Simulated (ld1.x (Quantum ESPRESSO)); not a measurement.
Run report: Ge, pseudopotential generation

System: germanium (Ge, Z = 32), core [Ar], reference valence 3d10 4s1.5 4p2.5, valence charge 14.
Method: ultrasoft potential, LDA (PZ), scalar-relativistic, made with ld1.x (Quantum ESPRESSO) 7.5.

## The input
```
 &input
   title='Ge', zed=32., rel=1, dft='PZ', iswitch=3,
   config='[Ar] 3d10 4s1.5 4p2.5',
   nld=3, rlderiv=2.50, eminld=-4.0, emaxld=5.0, deld=0.02
 /
 &inputp
   pseudotype=3, tm=.true., lloc=-1, rcloc=1.85,
   nlcc=.true., new_core_ps=.true., rcore=0.30,
   which_augfun='PSQ', rmatch_augfun=0.65,
   file_pseudopw='Ge.UPF', file_wfcaegen='ae.wfc', file_wfcncgen='nc.wfc', file_beta='beta', file_chi='chi', file_wfcusgen='us.wfc'
 /
6
4S  1  0   1.50   0.00  1.55  2.00  0.0
4S  1  0   0.00   0.40  1.55  2.00  0.0
4P  2  1   2.50   0.00  1.65  2.30  0.0
4P  2  1   0.00   2.05  1.65  2.30  0.0
3D  3  2  10.00   0.00  0.55  0.60  0.0
3D  3  2   0.00   0.15  0.55  0.60  0.0
 &test
   configts(1)='3d10 4s1.5 4p2.5'
 /
```

## Input of the test run
```
 &input
   title='Ge', zed=32., rel=1, dft='PZ', iswitch=2,
   config='[Ar] 3d10 4s1.5 4p2.5'
 /
 &test
   file_pseudo='Ge.UPF', nconf=10,
   configts(1)='3d10 4s1.5 4p2.5',
   configts(2)='3d10 4s2 4p2',
   configts(3)='3d10 4s2 4p1',
   configts(4)='3d10 4s2 4p0',
   configts(5)='3d10 4s2 4p1.5',
   configts(6)='3d10 4s1 4p2',
   configts(7)='3d10 4s0 4p4',
   configts(8)='3d9 4s2 4p2',
   configts(9)='3d10 4s1.5 4p2.5', lsdts(9)=1,
   configts(10)='3d10 4s2 4p2', lsdts(10)=1
 /
```

Hardware: 1 CPU thread, shared host.

Command:
```bash
ld1.x < Ge.in > Ge.out
```

## Log
```
     Program LD1 v.7.5
     --------------------------- All-electron run ----------------------------

     Ge
     scalar relativistic calculation

     atomic number is 32.00
     dft =PZ   lsd =0 sic =0 latt =0  beta=0.20 tr2=1.0E-14
     Exchange-correlation= PZ
                           (   1   1   0   0   0   0   0)
     mesh =1207 r(mesh) = 100.41023 a.u. xmin = -7.00 dx = 0.01250
     1 Ry =  13.60569312 eV, c = 137.03599908

     n l     nl                  e(Ry)          e(Ha)          e(eV)
     1 0     1S 1( 2.00)      -804.2282      -402.1141    -10942.0819
     2 0     2S 1( 2.00)      -100.7176       -50.3588     -1370.3324
     2 1     2P 1( 6.00)       -88.1205       -44.0602     -1198.9403
     3 0     3S 1( 2.00)       -12.3946        -6.1973      -168.6372
     3 1     3P 1( 6.00)        -8.5465        -4.2732      -116.2806
     3 2     3D 1(10.00)        -2.2367        -1.1183       -30.4313
     4 0     4S 1( 1.50)        -0.9148        -0.4574       -12.4462
     4 1     4P 1( 2.50)        -0.3234        -0.1617        -4.4005

     final scf error:  3.5E-15 reached in  27 iterations

     Etot =   -4191.499521 Ry,   -2095.749761 Ha,  -57028.256214 eV

     Ekin =    4265.819258 Ry,    2132.909629 Ha,   58039.427747 eV
     Encl =  -10106.276574 Ry,   -5053.138287 Ha, -137502.897681 eV
     Eh   =    1801.921120 Ry,     900.960560 Ha,   24516.385787 eV
     Exc  =    -152.963326 Ry,     -76.481663 Ha,   -2081.172067 eV

     normalization and overlap integrals

     s(1S/1S) =  1.000000  <r> =   0.0471  <r2> =    0.0030  r(max) =   0.0309
     s(2S/2S) =  1.000000  <r> =   0.2104  <r2> =    0.0522  r(max) =   0.1754
     s(2P/2P) =  1.000000  <r> =   0.1839  <r2> =    0.0414  r(max) =   0.1418
     s(3S/3S) =  1.000000  <r> =   0.6254  <r2> =    0.4515  r(max) =   0.5402
     s(3P/3P) =  1.000000  <r> =   0.6478  <r2> =    0.4944  r(max) =   0.5402
     s(3D/3D) =  1.000000  <r> =   0.7360  <r2> =    0.6955  r(max) =   0.5012
     s(4S/4S) =  1.000000  <r> =   2.0886  <r2> =    5.0463  r(max) =   1.7277
     s(4P/4P) =  1.000000  <r> =   2.8205  <r2> =    9.4751  r(max) =   2.1636

     ------------------------ End of All-electron run ------------------------

     --------------------- Generating US pseudopotential ---------------------

      Generating local potential from pseudized AE potential:
      Matching radius rcloc =   1.8500

      Local pseudo, rcloc= 1.839 Estimated cut-off energy=     7.23 Ry

      Computing core charge for nlcc:

       r > 0.30 : true rho core
      Core charge pseudized with two Bessel functions
      Integrated core pseudo-charge :  14.53
      Wfc-us  4S rcutus= 1.982  Estimated cut-off energy=    11.82 Ry
      Wfc-us  4S rcutus= 1.982  Estimated cut-off energy=    14.86 Ry
      Wfc-us  4P rcutus= 2.303  Estimated cut-off energy=    14.24 Ry
      Wfc-us  4P rcutus= 2.303  Estimated cut-off energy=    23.23 Ry
      Wfc-us  3D rcutus= 0.597  Estimated cut-off energy=   314.73 Ry
      Wfc-us  3D rcutus= 0.597  Estimated cut-off energy=   321.43 Ry

     Q pseudized with Bessel functions
     Expected ecutrho=    1101.8366 due to l1=  2   l2=  2

     ------------------- End of pseudopotential generation -------------------

     --------------------------- All-electron run ----------------------------

     Ge
     scalar relativistic calculation

     atomic number is 32.00
     dft =PZ   lsd =0 sic =0 latt =0  beta=0.20 tr2=1.0E-14
     Exchange-correlation= PZ
                           (   1   1   0   0   0   0   0)
     mesh =1207 r(mesh) = 100.41023 a.u. xmin = -7.00 dx = 0.01250
     1 Ry =  13.60569312 eV, c = 137.03599908

     n l     nl                  e(Ry)          e(Ha)          e(eV)
     1 0     1S 1( 2.00)      -804.2282      -402.1141    -10942.0819
     2 0     2S 1( 2.00)      -100.7176       -50.3588     -1370.3324
     2 1     2P 1( 6.00)       -88.1205       -44.0602     -1198.9403
     3 0     3S 1( 2.00)       -12.3946        -6.1973      -168.6372
     3 1     3P 1( 6.00)        -8.5465        -4.2732      -116.2806
     3 2     3D 1(10.00)        -2.2367        -1.1183       -30.4313
     4 0     4S 1( 1.50)        -0.9148        -0.4574       -12.4462
     4 1     4P 1( 2.50)        -0.3234        -0.1617        -4.4005

     final scf error:  3.5E-15 reached in  27 iterations

     Etot =   -4191.499521 Ry,   -2095.749761 Ha,  -57028.256214 eV

     Ekin =    4265.819258 Ry,    2132.909629 Ha,   58039.427747 eV
     Encl =  -10106.276574 Ry,   -5053.138287 Ha, -137502.897681 eV
     Eh   =    1801.921120 Ry,     900.960560 Ha,   24516.385787 eV
     Exc  =    -152.963326 Ry,     -76.481663 Ha,   -2081.172067 eV

     normalization and overlap integrals

     s(1S/1S) =  1.000000  <r> =   0.0471  <r2> =    0.0030  r(max) =   0.0309
     s(2S/2S) =  1.000000  <r> =   0.2104  <r2> =    0.0522  r(max) =   0.1754
     s(2P/2P) =  1.000000  <r> =   0.1839  <r2> =    0.0414  r(max) =   0.1418
     s(3S/3S) =  1.000000  <r> =   0.6254  <r2> =    0.4515  r(max) =   0.5402
     s(3P/3P) =  1.000000  <r> =   0.6478  <r2> =    0.4944  r(max) =   0.5402
     s(3D/3D) =  1.000000  <r> =   0.7360  <r2> =    0.6955  r(max) =   0.5012
     s(4S/4S) =  1.000000  <r> =   2.0886  <r2> =    5.0463  r(max) =   1.7277
     s(4P/4P) =  1.000000  <r> =   2.8205  <r2> =    9.4751  r(max) =   2.1636

     ------------------------ End of All-electron run ------------------------

     Computing logarithmic derivative in   2.49811
     Computing logarithmic derivative in   2.49811
     Computing the partial wave expansion
     R is outside the sphere for l=    0 j= 0.00
     R is outside the sphere for l=    0 j= 0.00
     R is outside the sphere for l=    1 j= 0.00
     R is outside the sphere for l=    1 j= 0.00
     R is outside the sphere for l=    2 j= 0.00
     R is outside the sphere for l=    2 j= 0.00

     ---------------------- Testing the pseudopotential ----------------------

     Ge
     scalar relativistic calculation

     atomic number is 32.00   valence charge is 14.00
     dft =PZ   lsd =0 sic =0 latt =0  beta=0.20 tr2=1.0E-14
     mesh =1207 r(mesh) = 100.41023 xmin = -7.00 dx = 0.01250

     n l     nl             e AE (Ry)        e PS (Ry)    De AE-PS (Ry)
     3 2     3D   1(10.00)       -2.23666       -2.23666        0.00000
     1 0     4S   1( 1.50)       -0.91478       -0.91478        0.00000
     2 1     4P   1( 2.50)       -0.32343       -0.32343        0.00000

     eps = 3.0E-16  iter =  4

     Etot =   -4191.499521 Ry,   -2095.749761 Ha,  -57028.256214 eV
     Etotps =  -250.106284 Ry,    -125.053142 Ha,   -3402.869349 eV

     Ekin =     235.967492 Ry,     117.983746 Ha,    3210.501284 eV
     Encl =    -377.468704 Ry,    -188.734352 Ha,   -5135.723346 eV
     Ehrt =     169.702165 Ry,      84.851083 Ha,    2308.915585 eV
     Ecxc =     -93.959166 Ry,     -46.979583 Ha,   -1278.379578 eV
     (Ecc =     -59.465542 Ry,     -29.732771 Ha,    -809.069920 eV)
     Epseu=    -184.348072 Ry,     -92.174036 Ha,   -2508.183294 eV

     ---------------------- End of pseudopotential test ----------------------
```

## Output of the test run (extracts)
```
     ---------------------- Testing the pseudopotential ----------------------

     Ge
     scalar relativistic calculation

     atomic number is 32.00   valence charge is 14.00
     dft =PZ   lsd =0 sic =0 latt =0  beta=0.20 tr2=1.0E-14
     mesh =1207 r(mesh) = 100.41023 xmin = -7.00 dx = 0.01250

     n l     nl             e AE (Ry)        e PS (Ry)    De AE-PS (Ry)
     3 2     3D   1(10.00)       -2.23666       -2.23666        0.00000
     1 0     4S   1( 1.50)       -0.91478       -0.91478        0.00000
     2 1     4P   1( 2.50)       -0.32343       -0.32343        0.00000

     eps = 3.0E-16  iter =  4

     Etot =   -4191.499521 Ry,   -2095.749761 Ha,  -57028.256214 eV
     Etotps =  -250.106284 Ry,    -125.053142 Ha,   -3402.869349 eV

     Ekin =     235.967492 Ry,     117.983746 Ha,    3210.501284 eV
     Encl =    -377.468704 Ry,    -188.734352 Ha,   -5135.723346 eV
     Ehrt =     169.702165 Ry,      84.851083 Ha,    2308.915585 eV
     Ecxc =     -93.959166 Ry,     -46.979583 Ha,   -1278.379578 eV
     (Ecc =     -59.465542 Ry,     -29.732771 Ha,    -809.069920 eV)
     Epseu=    -184.348072 Ry,     -92.174036 Ha,   -2508.183294 eV

     ---------------------- End of pseudopotential test ----------------------

     ---------------------- Testing the pseudopotential ----------------------

     Ge
     scalar relativistic calculation

     atomic number is 32.00   valence charge is 14.00
     dft =PZ   lsd =0 sic =0 latt =0  beta=0.20 tr2=1.0E-14
     mesh =1207 r(mesh) = 100.41023 xmin = -7.00 dx = 0.01250

     n l     nl             e AE (Ry)        e PS (Ry)    De AE-PS (Ry)
     3 2     3D   1(10.00)       -2.17214       -2.18060        0.00847  !
     1 0     4S   1( 2.00)       -0.87825       -0.87356       -0.00469
     2 1     4P   1( 2.00)       -0.29784       -0.29930        0.00145

     eps = 9.1E-15  iter = 14

     Etot =   -4191.792465 Ry,   -2095.896232 Ha,  -57032.241908 eV
     Etotps =  -250.397593 Ry,    -125.198796 Ha,   -3406.832808 eV
     dEtot_ae =      -0.292943 Ry
     dEtot_ps =      -0.291309 Ry,   Delta E=      -0.001634 Ry

     Ekin =     235.775957 Ry,     117.887979 Ha,    3207.895318 eV
     Encl =    -378.402268 Ry,    -189.201134 Ha,   -5148.425137 eV
     Ehrt =     170.416580 Ry,      85.208290 Ha,    2318.635687 eV
     Ecxc =     -93.932224 Ry,     -46.966112 Ha,   -1278.013016 eV
     (Ecc =     -59.465542 Ry,     -29.732771 Ha,    -809.069920 eV)
     Epseu=    -184.255637 Ry,     -92.127819 Ha,   -2506.925660 eV

     ---------------------- End of pseudopotential test ----------------------

     ---------------------- Testing the pseudopotential ----------------------

     Ge
     scalar relativistic calculation

     atomic number is 32.00   valence charge is 14.00
     dft =PZ   lsd =0 sic =0 latt =0  beta=0.20 tr2=1.0E-14
     mesh =1207 r(mesh) = 100.41023 xmin = -7.00 dx = 0.01250

     n l     nl             e AE (Ry)        e PS (Ry)    De AE-PS (Ry)
     3 2     3D   1(10.00)       -2.83786       -2.85394        0.01608  !
     1 0     4S   1( 2.00)       -1.48072       -1.47383       -0.00689  !
     2 1     4P   1( 1.00)       -0.84337       -0.84746        0.00409

     eps = 8.1E-15  iter = 12

     Etot =   -4191.231204 Ry,   -2095.615602 Ha,  -57024.605573 eV
     Etotps =  -249.833625 Ry,    -124.916813 Ha,   -3399.159636 eV
     dEtot_ae =       0.268317 Ry
     dEtot_ps =       0.272659 Ry,   Delta E=      -0.004342 Ry

     Ekin =     235.836376 Ry,     117.918188 Ha,    3208.717361 eV
     Encl =    -369.013347 Ry,    -184.506673 Ha,   -5020.682355 eV
     Ehrt =     161.538972 Ry,      80.769486 Ha,    2197.849679 eV
     Ecxc =     -93.423338 Ry,     -46.711669 Ha,   -1271.089274 eV
     (Ecc =     -59.465542 Ry,     -29.732771 Ha,    -809.069920 eV)
     Epseu=    -184.772288 Ry,     -92.386144 Ha,   -2513.955046 eV

     ---------------------- End of pseudopotential test ----------------------
```

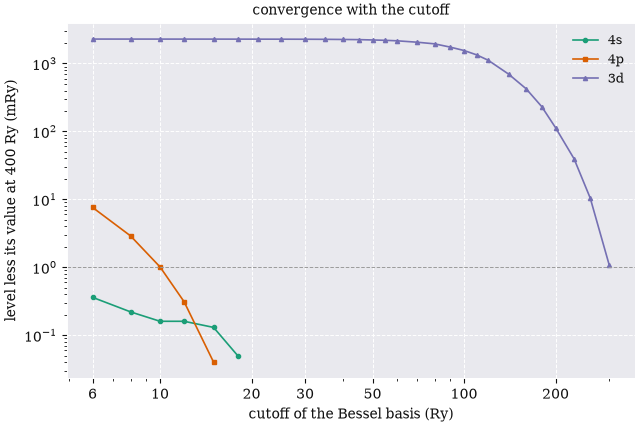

Figure 1. The pseudo-atom Hamiltonian at the reference potential is diagonalised in spherical Bessel functions (20 bohr box) up to the cutoff. Curves: distance of each valence level from its value at 400 Ry.

- Hardest occupied shell: 3d: its level needs over 300 Ry to come within 1 mRy, against 12 Ry for 4p.
- Cutoffs for 10 and 1 mRy in the occupation-weighted sum of levels: over 300 Ry and over 300 Ry, on the ladder of cutoffs that was run.
- Cutoffs from which each level stays within 1 mRy: 4s: 6 Ry or less; 4p: 12 Ry; 3d: over 300 Ry.

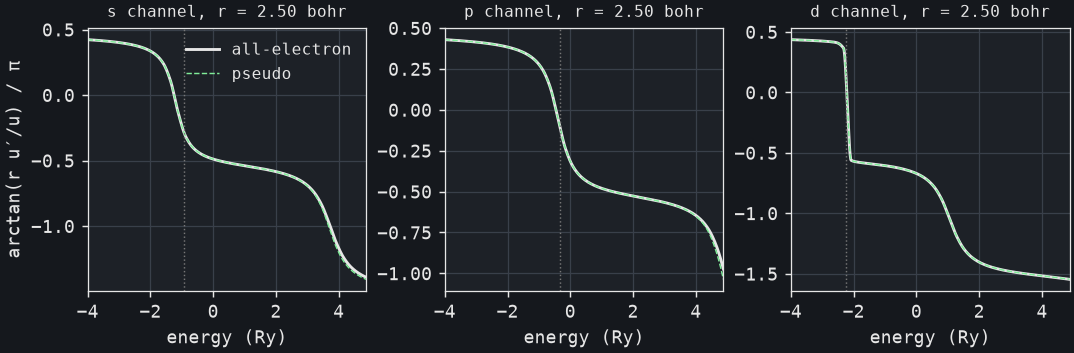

Figure 2. Unwrapped phase arctan(r u′/u) in units of π against energy, all-electron (solid) and pseudo (dashed); the pseudo phase is matched to the all-electron one at the reference energy. Here u = r R(r). A near-vertical step is a level narrower than the spacing of the points behind the curves. The dotted line marks the reference energy of the channel.

- Ghost states: the plot shows none: the two phases stay within 0.20 rad of each other in all channels drawn. The separate test gives: no ghost state below the valence levels in the s, p, d, f channels.
- Range over which the phases agree within 0.05 rad: s: up to about 3.4 Ry; p: up to about 4.4 Ry; d: over the whole range drawn.

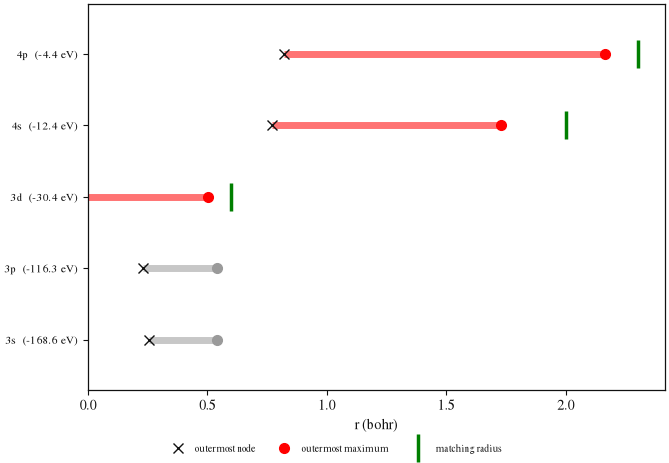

Figure 3. Outer shells of the all-electron reference atom: each bar runs from the outermost node (or the nucleus) to the outermost maximum of u(r); the tick is the radius chosen for the pseudo-wave. Shells without a tick have no pseudo-wave of their own. Levels, nodes and maxima are from ld1.x, scalar-relativistic.

- Radii against the shells: 3d: 0.60 bohr, outside the maximum; 4s: 2.00 bohr, outside the maximum; 4p: 2.30 bohr, outside the maximum.

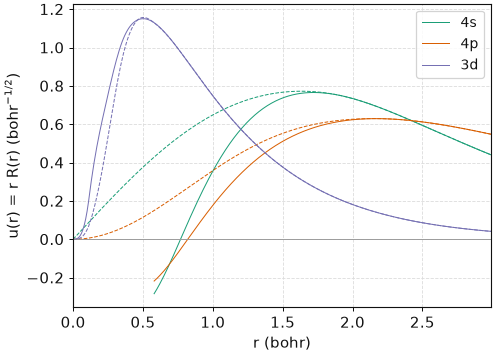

Figure 4. Pseudo-waves (dashed) against the all-electron radial functions (solid). The innermost oscillations of some all-electron curves aren't drawn. Reference configuration 3d10 4s1.5 4p2.5.

- Matching radii: 4s at 2.00 bohr; 4p at 2.30 bohr; 3d at 0.60 bohr. The curves merge smoothly, so the plot gives these only roughly.
- Nodes of the pseudo-waves: 4s has no node; 4p has no node; 3d has no node.

## Key numbers

- outcome: generated
- cutoffs needed: over 300 Ry and over 300 Ry (the cutoffs, on a coarse ladder, from which the occupation-weighted sum of valence levels, in a spherical-Bessel basis at the reference potential, stays within 10 and 1 mRy of its value at 400 Ry); ghost states and empty shells don't enter this sum
- ghost test: no ghost state below the valence levels in the s, p, d, f channels (spherical-Bessel basis up to 400 Ry, 20 bohr box)
- configuration tests: test run stopped at test 3 of 9 (negative rho)
- lowest eigenvalue of the overlap operator S in a Bessel basis (separate test): 0.38 (s channel)
- density cutoff estimated by the generator: 1102 Ry
- largest excitation error among the tests solved: -59 meV (all-electron minus pseudo) for 3d10 4s2 4p1
- range over which the phases arctan(r u′/u) at the test radius agree within 0.05 rad (a looser test near the poles than one of phase shifts): s: up to about 3.4 Ry; p: up to about 4.4 Ry; d: over the whole range computed
- wall time: 1.5 s
